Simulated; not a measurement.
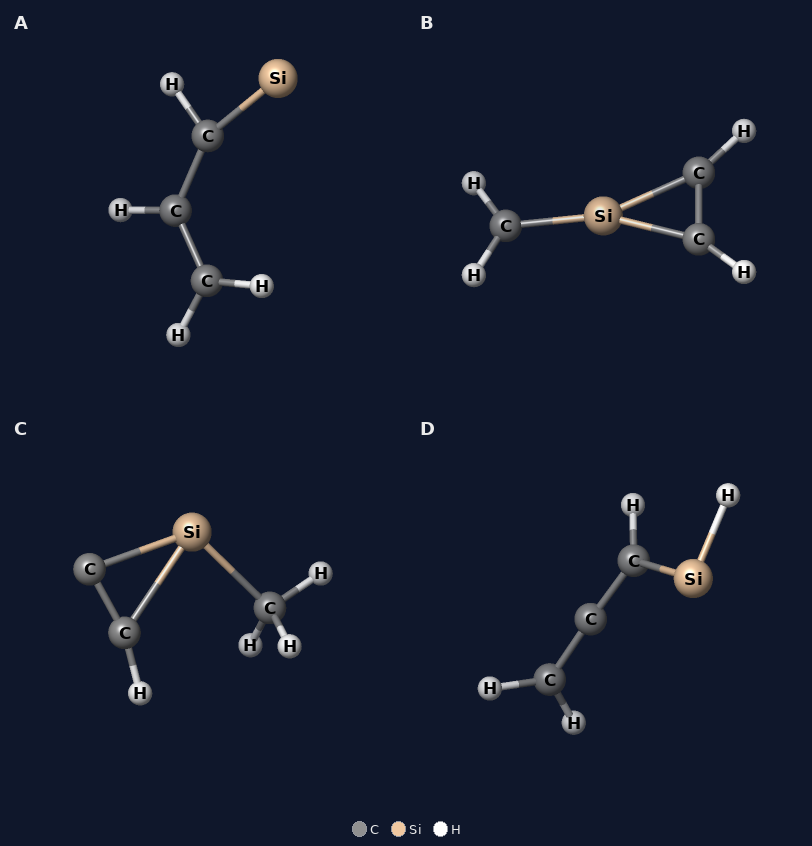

4 stationary structures of one formula. Geometries: PBE-D4/def2-SVP. Electronic energies: PBE-D4/def2-SVP, without zero-point energy. No frequency run is at hand to confirm each as a minimum. Each is one conformer, not always the lowest.

**Which structure is the most stable?**

A is lowest (Cs); D lies 37.0 kJ/mol above it (Cs), B lies 70.4 kJ/mol above it (C2v), C lies 124.6 kJ/mol above it.

Cost: 4 timed runs behind this (inputs of 8 atoms) took 5 to 32 s of wall time each, on 2 threads of AMD EPYC 7B13 or Arm Neoverse V2. The hosts were shared, and the program was a development build.
